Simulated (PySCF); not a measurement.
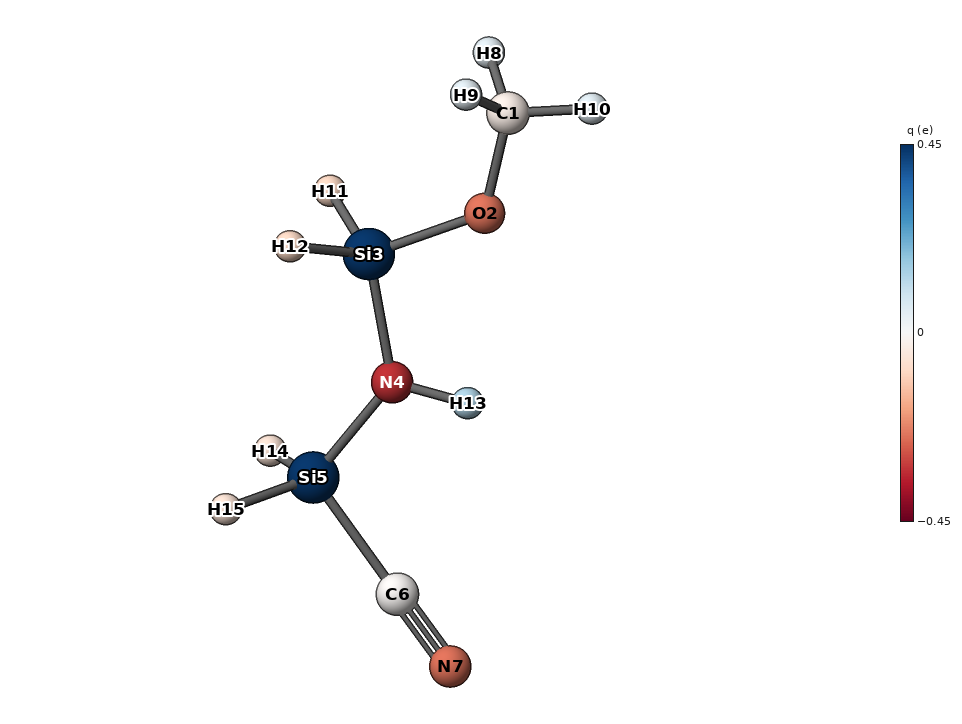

Atoms are coloured by their Hirshfeld charges. The computed structure is the end point of a PBE0-D3(BJ)/def2-SVP optimisation. No frequency run is at hand to confirm it as a minimum. Level of theory: PBE0/pcSseg-1 in acetonitrile (IEF-PCM) (PySCF 2.14.0).

Which atom carries the highest charge (most positive or least negative)?

Si3, Si5 (0.44 e).

And the lowest?

N4 (−0.33 e).

List the Hirshfeld charges.

```json
{"atom": "C1", "value (e)": "−0.03"}
{"atom": "O2", "value (e)": "−0.24"}
{"atom": "Si3", "value (e)": "0.44"}
{"atom": "N4", "value (e)": "−0.33"}
{"atom": "Si5", "value (e)": "0.44"}
{"atom": "C6", "value (e)": "−0.01"}
{"atom": "N7", "value (e)": "−0.24"}
{"atom": "H8", "value (e)": "0.05"}
{"atom": "H9", "value (e)": "0.05"}
{"atom": "H10", "value (e)": "0.05"}
{"atom": "H11", "value (e)": "−0.09"}
{"atom": "H12", "value (e)": "−0.09"}
{"atom": "H13", "value (e)": "0.13"}
{"atom": "H14", "value (e)": "−0.06"}
{"atom": "H15", "value (e)": "−0.06"}
```

Timing: the PBE0/pcSseg-1 NMR shielding run behind this (15 atoms in its input) took 16 s (wall time) on one thread of Intel Xeon 6975P-C, with a peak memory of 0.92 GiB. The host was shared with other jobs.
